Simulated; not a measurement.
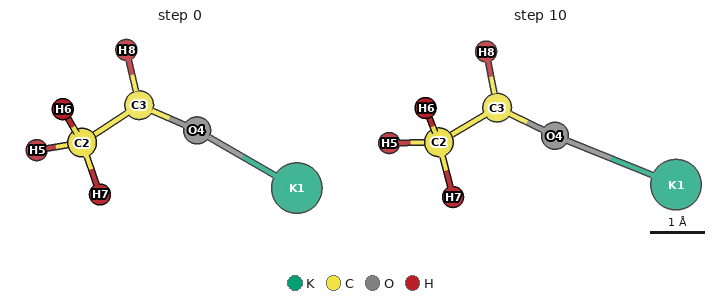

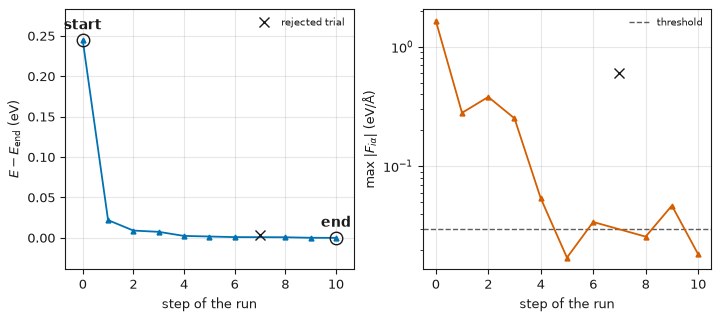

First and last geometry of a relaxation of C$_{2}$H$_{4}$KO (charge +1) (coarse preliminary run), with the history of the run. Style: ball-and-stick. Shown at a tilt.

Method: RKS PBE-D4/def2-SVP. Settings: force threshold 0.03 eV/Å; at most 250 steps.

**Read the history and describe the run.**

It converged. The largest move after the best rigid fit is that of K1, 0.37 Å. By element the largest moves are K 0.37 Å, H 0.21 Å, O 0.11 Å, C 0.06 Å. Near-neighbour distances that change, for instance: K1–O4 2.236 → 2.524 Å, C3–H8 1.104 → 1.126 Å, C2–H5 1.094 → 1.113 Å, C3–O4 1.214 → 1.231 Å. Bond angles that change, for instance: K1–O4–C3 173.3° → 175.6°. After 9 accepted moves (10 points after the start) the energy has fallen by 0.245 eV. Largest force component: 1.7 eV/Å at the start, 0.018 eV/Å at the end. The line search rejected the trial step at point 7 of the run, counted from 0. The forces were under the threshold at step 5 (counted from 0), but the run went on from there. The run took 4.6 s on 4 threads of AMD EPYC 9R45 96-Core, on a shared host.

```
step  E − E(0), eV  largest force component, eV/Å      note
   0        0.0000                         1.6621          
   1       -0.2226                         0.2803          
   2       -0.2355                         0.3810          
   3       -0.2371                         0.2521          
   4       -0.2421                         0.0540          
   5       -0.2428                         0.0172          
   6       -0.2436                         0.0341          
   7       -0.2406                         0.6090  rejected
   8       -0.2438                         0.0257          
   9       -0.2444                         0.0468          
  10       -0.2445                         0.0183
```
